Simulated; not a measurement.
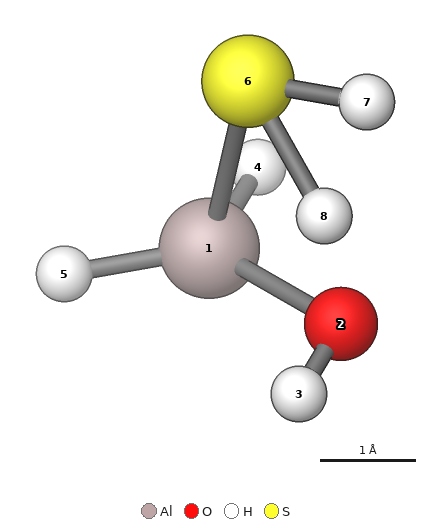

Fig. 1: The structure as given in the input (ball-and-stick view, seen at an oblique angle; atoms are numbered from 1 in the order of the input). Sticks mark near contacts. Bond lengths as drawn: Al–H 1.56 Å, Al–O 2.13 Å, Al–S 2.56 Å, H–O 1.01 Å and H–S 1.40 to 1.64 Å.

Geometry relaxation of AlH$_{5}$SO

AlH$_{5}$SO, computed with RKS PBE0/6-31G*.

The input holds or restrains some coordinates. It belongs to a series of runs on one base structure; here: pulled along the bonds that form and break, towards end B. Figures and captions count atoms from 1; the log counts them from 0 in places.

## The input
```yaml
crystal:
  periodic: [false, false, false]
  atoms:
    - { symbol: Al, position_ang: [0.0, 0.0, 0.0] }
    - { symbol: O, position_ang: [0.0, 0.0, 2.13] }
    - { symbol: H, position_ang: [-0.9095, -0.2814, 2.4671] }
    - { symbol: H, position_ang: [1.351, 0.0, -0.78] }
    - { symbol: H, position_ang: [-1.351, 0.0, -0.78] }
    - { symbol: S, position_ang: [0.1147, 2.4267, 0.8072] }
    - { symbol: H, position_ang: [0.6673, 2.4659, 2.093] }
    - { symbol: H, position_ang: [0.0596, 1.2609, 1.9536] }
basis:
  gaussian: { orbitals: "6-31G*" }
hamiltonian:
  xc: pbe0
relax:
  f_tol: 0.15
  max_steps: 25
  restrain:
    - { distance: [0, 5], at: 2.26, k: 30.0 }
    - { distance: [7, 1], at: 1.01, k: 30.0 }
    - { distance: [0, 1], at: 2.98, k: 30.0 }
    - { distance: [7, 5], at: 2.6, k: 30.0 }
```

Run on 1 thread of Intel Xeon (Granite Rapids), 32 GiB of memory available, shared host.

Launched with:
```bash
dft run input.yaml --threads 1 --pin off --max-ram 2048MiB --backend cpu --events-out ev --progress --plain --runs-dir out
```

## What the program printed
```
The last accepted step is kept in [file] (removed where the run ends without a failure and the disk answers)
Engine: dft, x86_64-unknown-linux-gnu
Functional definition: PBE0
  parameter a = 0.25
  parameter kappa = 0.804
  parameter beta = 0.06672455060314922
  exchange = (1 - a)*pbe_x(kappa = kappa, mu = beta*pi^2/3) + a*exact_x
  correlation = pbe_c(beta = beta)
652 factors; integrals over basis functions are off by at most 6.7e-4 eV
mean field evaluation 1: about -19546.0266 eV, gradient 4.3e1 eV
mean field evaluation 2: about -19540.1104 eV, gradient 7.1e1 eV
mean field evaluation 4: about -19549.5427 eV, gradient 2.1e0 eV
mean field evaluation 8: about -19549.5711 eV, gradient 4.3e-2 eV
mean field -19549.57107858 eV, -718.4334859627 hartree, gradient 6.1e-5 eV, S^2 0.000000; 0 other end points of the search recorded, 0 dependent functions left out
the calculation of the forces begins
reference -19549.57111064 eV, -718.4334871409 hartree; 21, 21 occupied and 42, 42 virtual orbitals, 652 factors
relax step   1: F+E_penalty+E_count = -19549.57107858 eV  Δ(F+E_penalty+E_count) = +0.000e0 eV  max|allowed force component| = 2.823e0 eV/Å  E_restraint = 27.17814388 eV  max|allowed force component, restraints' pulls added| = 3.128e1 eV/Å  Δτ_max = 0.0000 Å  (24 SCF iters, accepted)
  distance Al 0 - S 5 = 2.5600 Å
  distance H 7 - O 1 = 1.2746 Å
  distance Al 0 - O 1 = 2.1300 Å
  distance H 7 - S 5 = 1.6360 Å
these checks for a lower state are left out or cut short: starts, cluster_reference, orbital_swaps, neighbouring_geometries, increment
652 factors; integrals over basis functions are off by at most 5.1e-4 eV
mean field evaluation 16: about -19549.1123 eV, gradient 1.2e1 eV
mean field -19549.86824929 eV, -718.4444067849 hartree, gradient 1.5e-5 eV, S^2 0.000000; 0 other end points of the search recorded, 0 dependent functions left out
[... from here on the field's lines of each further geometry are left out, up to the last ...]
relax step   2: F+E_penalty+E_count = -19549.86824929 eV  Δ(F+E_penalty+E_count) = -2.972e-1 eV  max|allowed force component| = 3.353e0 eV/Å  E_restraint = 12.83966473 eV  max|allowed force component, restraints' pulls added| = 2.041e1 eV/Å  Δτ_max = 0.1948 Å  (28 SCF iters, accepted)
relax step   3: F+E_penalty+E_count = -19550.11010318 eV  Δ(F+E_penalty+E_count) = -2.419e-1 eV  max|allowed force component| = 2.857e0 eV/Å  E_restraint = 4.20350113 eV  max|allowed force component, restraints' pulls added| = 9.563e0 eV/Å  Δτ_max = 0.1948 Å  (28 SCF iters, accepted)
relax step   4: F+E_penalty+E_count = -19550.43985521 eV  Δ(F+E_penalty+E_count) = -3.298e-1 eV  max|allowed force component| = 2.589e0 eV/Å  E_restraint = 0.49168287 eV  max|allowed force component, restraints' pulls added| = 3.570e0 eV/Å  Δτ_max = 0.1947 Å  (28 SCF iters, accepted)
relax step   5: F+E_penalty+E_count = -19550.82734551 eV  Δ(F+E_penalty+E_count) = -3.875e-1 eV  max|allowed force component| = 1.112e0 eV/Å  E_restraint = 0.01321297 eV  max|allowed force component, restraints' pulls added| = 1.142e0 eV/Å  Δτ_max = 0.1946 Å  (29 SCF iters, accepted)
relax step   6: F+E_penalty+E_count = -19550.99806872 eV  Δ(F+E_penalty+E_count) = -1.707e-1 eV  max|allowed force component| = 8.843e-1 eV/Å  E_restraint = 0.01774661 eV  max|allowed force component, restraints' pulls added| = 7.594e-1 eV/Å  Δτ_max = 0.2000 Å  (27 SCF iters, accepted)
relax step   7: F+E_penalty+E_count = -19551.11775783 eV  Δ(F+E_penalty+E_count) = -1.197e-1 eV  max|allowed force component| = 8.229e-1 eV/Å  E_restraint = 0.01926860 eV  max|allowed force component, restraints' pulls added| = 6.892e-1 eV/Å  Δτ_max = 0.2000 Å  (27 SCF iters, accepted)
relax step   8: F+E_penalty+E_count = -19551.20018679 eV  Δ(F+E_penalty+E_count) = -8.243e-2 eV  max|allowed force component| = 8.396e-1 eV/Å  E_restraint = 0.01343908 eV  max|allowed force component, restraints' pulls added| = 3.128e-1 eV/Å  Δτ_max = 0.1999 Å  (27 SCF iters, accepted)
relax step   9: F+E_penalty+E_count = -19551.24213180 eV  Δ(F+E_penalty+E_count) = -4.195e-2 eV  max|allowed force component| = 8.298e-1 eV/Å  E_restraint = 0.01437472 eV  max|allowed force component, restraints' pulls added| = 5.230e-1 eV/Å  Δτ_max = 0.1950 Å  (27 SCF iters, accepted)
relax step  10: F+E_penalty+E_count = -19551.26315529 eV  Δ(F+E_penalty+E_count) = -2.102e-2 eV  max|allowed force component| = 8.144e-1 eV/Å  E_restraint = 0.01400964 eV  max|allowed force component, restraints' pulls added| = 1.363e-1 eV/Å  Δτ_max = 0.1999 Å  (26 SCF iters, accepted)
relax step  11: F+E_penalty+E_count = -19551.24062944 eV  Δ(F+E_penalty+E_count) = +2.253e-2 eV  max|allowed force component| = 1.238e0 eV/Å  E_restraint = 0.01328879 eV  max|allowed force component, restraints' pulls added| = 1.164e0 eV/Å  Δτ_max = 0.1940 Å  (27 SCF iters, rejected (line search))
relax step  12: F+E_penalty+E_count = -19551.27293208 eV  Δ(F+E_penalty+E_count) = -9.777e-3 eV  max|allowed force component| = 7.216e-1 eV/Å  E_restraint = 0.01387751 eV  max|allowed force component, restraints' pulls added| = 4.163e-1 eV/Å  Δτ_max = 0.0927 Å  (27 SCF iters, accepted)
the calculation of the forces begins
reference -19551.27997299 eV, -718.4962866740 hartree; 21, 21 occupied and 42, 42 virtual orbitals, 652 factors
relax step  13: F+E_penalty+E_count = -19551.27994083 eV  Δ(F+E_penalty+E_count) = -7.009e-3 eV  max|allowed force component| = 8.267e-1 eV/Å  E_restraint = 0.01506550 eV  max|allowed force component, restraints' pulls added| = 2.365e-2 eV/Å  Δτ_max = 0.0602 Å  (27 SCF iters, accepted)
```

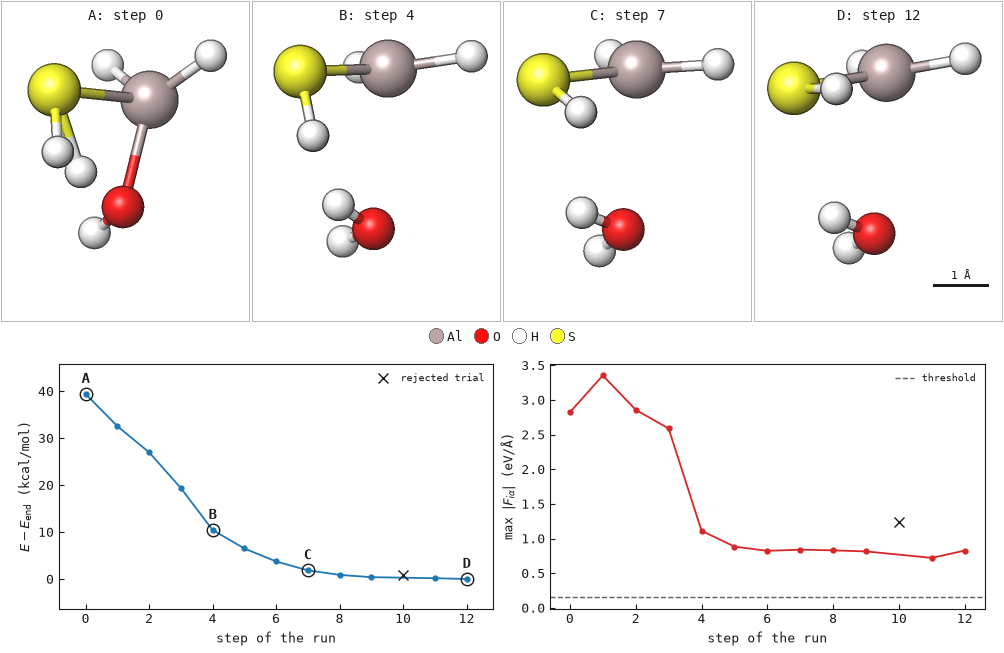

Fig. 2: Frames of the restrained relaxation (ball-and-stick view, seen at a tilt) above the curves, on which the letters mark them (the first geometry is step 0 here and step 1 in the log).

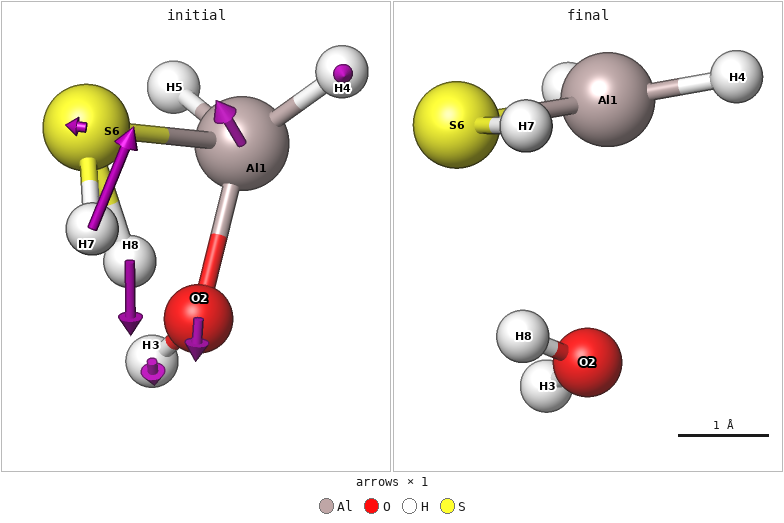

Fig. 3: Before (left) and after (right) the restrained relaxation, at one scale (ball-and-stick view, seen at a tilt). The pink arrows give the displacements, at true length. H7 moves most after the best rigid fit: 1.27 Å. By element the largest moves are H 1.27 Å, Al 0.68 Å, O 0.53 Å, S 0.25 Å. Distances before and after: S6–H8 1.636 → 2.603 Å, Al1–O2 2.130 → 2.961 Å, Al1–S6 2.560 → 2.249 Å, O2–H8 1.275 → 0.987 Å. New bonds form: O2–H8 (1.27 → 0.99 Å). Bonds break: Al1–O2 (2.13 → 2.96 Å). Among the angles that change: H4–Al1–S6 96.8° → 117.8°, Al1–S6–H7 109.5° → 95.1°, H5–Al1–S6 101.3° → 114.6°. The energy falls by 39.4 kcal/mol in 12 geometry steps. Largest force component: 2.8 eV/Å at the start, 0.83 eV/Å at the end. The line search rejected the trial step at point 10 (counted from 0) and went back. (Atoms are counted from 1 in the order of the input.)

```
  distance Al 0 - S 5 = 2.2485 Å
  distance H 7 - O 1 = 0.9875 Å
  distance Al 0 - O 1 = 2.9612 Å
  distance H 7 - S 5 = 2.6033 Å
652 factors; integrals over basis functions are off by at most 5.2e-4 eV
mean field -19551.27994083 eV, -718.4962854922 hartree, gradient 8.9e-6 eV, S^2 0.000000; 1 other end points of the search recorded, 0 dependent functions left out
the calculation of the forces begins
reference -19551.27997299 eV, -718.4962866740 hartree; 21, 21 occupied and 42, 42 virtual orbitals, 652 factors
Total energy: -19551.27997299 eV, -718.4962866740 hartree
Atom 0 at     0.080012     0.597090    -0.272921 Å, force    -0.091378     0.127585     0.690393 eV/Å
Atom 1 at    -0.187177    -0.261587     2.548417 Å, force    -0.013500     0.826658    -0.475988 eV/Å
Atom 2 at    -1.101049    -0.556074     2.662869 Å, force    -0.002422    -0.017456     0.005005 eV/Å
Atom 3 at     1.528118     0.083544    -0.661010 Å, force     0.002635     0.002703    -0.003656 eV/Å
Atom 4 at    -1.308149    -0.020621    -0.730294 Å, force     0.013864     0.009916    -0.001664 eV/Å
Atom 5 at    -0.080927     2.572914     0.788257 Å, force     0.032482    -0.240481    -0.227211 eV/Å
Atom 6 at     1.247956     2.734778     0.944163 Å, force     0.002896     0.014422    -0.003545 eV/Å
Atom 7 at    -0.246684     0.722056     2.611419 Å, force     0.055423    -0.723347     0.016665 eV/Å
Dipole moment:    -0.112314    -0.094466     0.090101 e Å
```

## Trajectory as extended XYZ (Å, eV, eV/Å), 13 frames, from step=1 to step=13
```
8
Properties=species:S:1:pos:R:3:forces:R:3 step=1 energy=-19549.57108
Al    0.0000    0.0000    0.0000    0.5637   1.9937   1.9319
O     0.0000    0.0000    2.1300   -1.2811  -0.0335  -1.1541
H    -0.9095   -0.2814    2.4671    1.5486   0.7293  -0.4594
H     1.3510    0.0000   -0.7800    0.4193  -0.6910   0.0857
H    -1.3510    0.0000   -0.7800   -0.5215  -0.3861   0.1711
S     0.1147    2.4267    0.8072    0.1376   0.7231   0.4884
H     0.6673    2.4659    2.0930    0.2977   0.4870  -1.0925
H     0.0596    1.2609    1.9536   -1.1643  -2.8225   0.0289
8
Properties=species:S:1:pos:R:3:forces:R:3 step=2 energy=-19549.86825
Al    0.0086    0.0976   -0.1078    0.4274   2.4241   2.0672
O     0.0056    0.0036    2.2735   -0.1023   1.6018  -1.8929
H    -0.9135   -0.2800    2.4720    0.4557   0.6582   0.1074
H     1.3631   -0.0065   -0.7854    0.9398  -0.7886  -0.2476
H    -1.3619   -0.0031   -0.7833   -0.8521  -0.4990  -0.0383
S     0.1279    2.4794    0.6892    0.3956  -0.2308   1.4667
H     0.6609    2.4710    2.0571   -0.3667   0.1875  -2.1273
H     0.0414    1.1101    2.0756   -0.8973  -3.3532   0.6647
8
Properties=species:S:1:pos:R:3:forces:R:3 step=3 energy=-19550.11010
Al    0.0168    0.2177   -0.2160    0.2663   2.3993   1.8085
O     0.0118    0.0066    2.4004   -0.0194  -0.6367  -1.2187
H    -0.9170   -0.2721    2.4784    0.1455   0.4213   0.2417
H     1.3809   -0.0186   -0.7919    1.1759  -0.8677  -0.4037
H    -1.3763   -0.0118   -0.7855   -0.9221  -0.5425  -0.1350
S     0.1420    2.5103    0.5781    0.5235  -0.5082   2.2379
H     0.6490    2.4702    2.0178   -0.6585   0.1326  -2.8575
H     0.0249    0.9698    2.2096   -0.5111  -0.3982   0.3267
8
Properties=species:S:1:pos:R:3:forces:R:3 step=4 energy=-19550.43986
Al    0.0303    0.3864   -0.3122    0.2146   1.1883   1.0598
O     0.0071   -0.0491    2.5193   -0.0860  -1.2649  -0.7713
H    -0.9314   -0.2822    2.4957   -0.0579   0.0190   0.2564
H     1.4177   -0.0527   -0.8042    0.5358  -0.6115  -0.2033
H    -1.3993   -0.0308   -0.7856   -0.2902  -0.2615   0.0056
S     0.1601    2.5411    0.5067    0.3481  -0.1059   2.1638
H     0.6291    2.4736    1.9183   -0.5277   0.0522  -2.5885
H     0.0183    0.8859    2.3530   -0.1368   0.9844   0.0775
8
Properties=species:S:1:pos:R:3:forces:R:3 step=5 energy=-19550.82735
Al    0.0912    0.5579   -0.3810    0.0234  -0.2606   0.6876
O    -0.0220   -0.1361    2.5084   -0.5070   0.9111  -0.6767
H    -0.9740   -0.3239    2.6161    0.4063  -0.0565   0.0031
H     1.4521   -0.1486   -0.8216   -0.0983   0.0916   0.0698
H    -1.3580   -0.0306   -0.7447    0.2045   0.1618  -0.0283
S     0.0847    2.6313    0.5176    0.0870  -0.0093   0.7638
H     0.6749    2.4748    1.7663   -0.0747   0.0435  -1.1121
H    -0.0167    0.8473    2.4298   -0.0413  -0.8816   0.2928
8
Properties=species:S:1:pos:R:3:forces:R:3 step=6 energy=-19550.99807
Al    0.0560    0.5779   -0.4024    0.0768  -0.0608   0.7815
O    -0.0193   -0.0993    2.4786   -0.5148   0.8843  -0.2970
H    -0.9304   -0.3591    2.7057    0.3134  -0.1017  -0.0888
H     1.4220   -0.1381   -0.7433    0.1423   0.0429   0.0496
H    -1.3177   -0.0119   -0.9307   -0.0912   0.1414  -0.0325
S    -0.0295    2.6040    0.5846    0.0701  -0.0919   0.3447
H     0.8217    2.4154    1.6442   -0.0519   0.0688  -0.7527
H    -0.0708    0.8833    2.5541    0.0553  -0.8830  -0.0046
8
Properties=species:S:1:pos:R:3:forces:R:3 step=7 energy=-19551.11776
Al    0.0570    0.5695   -0.3859   -0.0168   0.1078   0.7369
O    -0.0496   -0.1332    2.4890   -0.3807   0.8229  -0.2755
H    -0.9445   -0.4090    2.7484    0.2054  -0.1155  -0.0940
H     1.4529   -0.1017   -0.6963    0.0982   0.0047   0.0452
H    -1.3256    0.0317   -0.9479   -0.0244   0.0613  -0.0262
S    -0.0894    2.5840    0.6126    0.1320  -0.1560   0.2075
H     0.9427    2.4835    1.5003   -0.0979   0.0198  -0.5350
H    -0.1115    0.8472    2.5706    0.0841  -0.7449  -0.0588
8
Properties=species:S:1:pos:R:3:forces:R:3 step=8 energy=-19551.20019
Al    0.0509    0.5788   -0.3573   -0.0104   0.1516   0.6910
O    -0.0638   -0.1532    2.5121   -0.2715   0.8396  -0.3926
H    -0.9419   -0.4902    2.7453    0.0918  -0.0667  -0.0315
H     1.4694   -0.0699   -0.6301    0.0254   0.0174   0.0191
H    -1.3338    0.0611   -0.9328   -0.0005   0.0060  -0.0125
S    -0.1146    2.5851    0.6476    0.1507  -0.2261   0.0582
H     1.0519    2.5353    1.3411   -0.0895   0.0343  -0.3128
H    -0.1860    0.8252    2.5651    0.1040  -0.7561  -0.0190
8
Properties=species:S:1:pos:R:3:forces:R:3 step=9 energy=-19551.24213
Al    0.0504    0.5893   -0.3317   -0.0440   0.1546   0.6556
O    -0.1008   -0.1822    2.5234   -0.1447   0.8298  -0.4208
H    -0.9644   -0.5464    2.7624    0.0134  -0.0268  -0.0167
H     1.4844   -0.0260   -0.6087    0.0073   0.0270   0.0129
H    -1.3257    0.0614   -0.9194    0.0016  -0.0106   0.0191
S    -0.1281    2.5815    0.6961    0.5499  -0.2394   0.0685
H     1.1517    2.5998    1.1865   -0.4765   0.0289  -0.2982
H    -0.2353    0.7948    2.5822    0.0929  -0.7635  -0.0203
8
Properties=species:S:1:pos:R:3:forces:R:3 step=10 energy=-19551.26316
Al    0.0958    0.5952   -0.2982   -0.1926   0.1470   0.5994
O    -0.1791   -0.2101    2.5397   -0.0542   0.8144  -0.4344
H    -1.0440   -0.5863    2.7539    0.0116  -0.0039  -0.0525
H     1.5305    0.0838   -0.7432   -0.0086  -0.0053   0.0721
H    -1.3059   -0.0135   -0.7351    0.0533   0.0088  -0.0169
S    -0.0743    2.5866    0.7324    0.1683  -0.3014  -0.1131
H     1.2342    2.6505    1.0668   -0.0800   0.0644  -0.0825
H    -0.3252    0.7659    2.5746    0.1021  -0.7240   0.0278
8
Properties=species:S:1:pos:R:3:forces:R:3 step=11 energy=-19551.24063 accepted=F
Al    0.0586    0.5949   -0.2520    0.1355   0.1449   0.6510
O    -0.1563   -0.2322    2.5866   -1.2380   0.2429  -0.6189
H    -1.0710   -0.6198    2.5787    1.1119   0.5024   0.1017
H     1.5127    0.0726   -0.6313   -0.0896   0.0114  -0.0098
H    -1.3283   -0.0273   -0.7202    0.0345   0.0367   0.0667
S    -0.0628    2.5828    0.7937    0.5122  -0.1315  -0.2022
H     1.2916    2.7587    0.9163   -0.5885  -0.1246  -0.0513
H    -0.3123    0.7421    2.6190    0.1221  -0.6823   0.0627
8
Properties=species:S:1:pos:R:3:forces:R:3 step=12 energy=-19551.27293
Al    0.0823    0.5963   -0.2762   -0.0819   0.1368   0.6448
O    -0.1678   -0.2267    2.5592   -0.4612   0.6234  -0.4650
H    -1.0677   -0.5893    2.6644    0.4041   0.1757  -0.0335
H     1.5224    0.0715   -0.6881   -0.0203   0.0139   0.0323
H    -1.3123   -0.0156   -0.7262    0.0236   0.0086   0.0076
S    -0.0773    2.5833    0.7642    0.1442  -0.2596  -0.1840
H     1.2497    2.7011    0.9941   -0.0974   0.0228  -0.0392
H    -0.2974    0.7516    2.5995    0.0889  -0.7216   0.0371
8
Properties=species:S:1:pos:R:3:forces:R:3 step=13 energy=-19551.27994
Al    0.0800    0.5971   -0.2729   -0.0914   0.1276   0.6904
O    -0.1872   -0.2616    2.5484   -0.0135   0.8267  -0.4760
H    -1.1010   -0.5561    2.6629   -0.0024  -0.0175   0.0050
H     1.5281    0.0835   -0.6610    0.0026   0.0027  -0.0037
H    -1.3081   -0.0206   -0.7303    0.0139   0.0099  -0.0017
S    -0.0809    2.5729    0.7883    0.0325  -0.2405  -0.2272
H     1.2480    2.7348    0.9442    0.0029   0.0144  -0.0035
H    -0.2467    0.7221    2.6114    0.0554  -0.7233   0.0167
```

## Results in brief

```json
{"quantity": "outcome", "value": "converged under the restraints of the input"}
{"quantity": "total energy", "value": "−19551.2800 eV"}
{"quantity": "mean-field energy", "value": "−19551.2800 eV"}
{"quantity": "largest force (length of the vector) at the end, held atoms and coordinates included", "value": "0.954 eV/Å"}
{"quantity": "wall time", "value": "20 s"}
{"quantity": "peak memory", "value": "0.15 GiB"}
```
